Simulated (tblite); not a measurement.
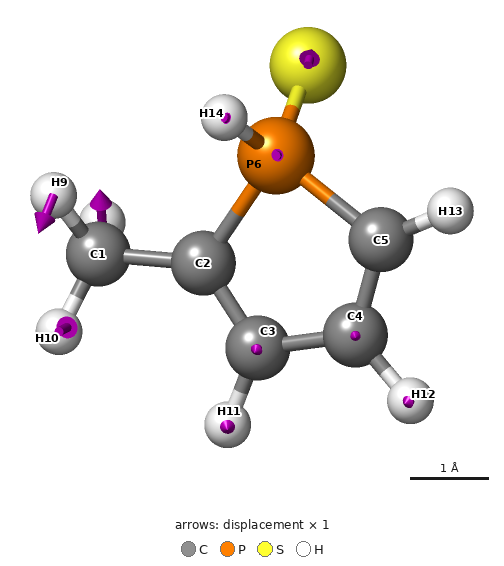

This is a relaxation of C5H7PS. The starting structure is drawn; purple arrows show the displacements, at their true length. The two geometries are superimposed by the best rigid fit.

A ball-and-stick model, seen at a tilt.

Level of theory: GFN2-xTB geometry optimisation, gas phase (tblite). 

**Which element moves most?**

Hydrogen: up to 0.56 Å, against 0.36 Å for sulfur.

**Describe the change and its energy.**

The largest move after the best rigid fit is that of an H atom, 0.56 Å. Largest moves by element: H 0.56 Å, S 0.36 Å, P 0.13 Å, C 0.12 Å. Near-neighbour distances that change, for instance: P–S 1.686 → 1.932 Å, C–H 1.119 → 1.079 Å, C–C 1.304 → 1.343 Å, C–P 1.788 → 1.826 Å. Bond angles that change, for instance: C–P–H 110.9° → 103.8°, C–P–S 114.3° → 119.8°, C–P–H 108.3° → 103.4°. Groups turn about C–C by about 35°. The energy falls by 47.7 kcal/mol in 90 geometry steps. The run took 0.59 s on 1 thread of Arm Neoverse V1, on a shared host.
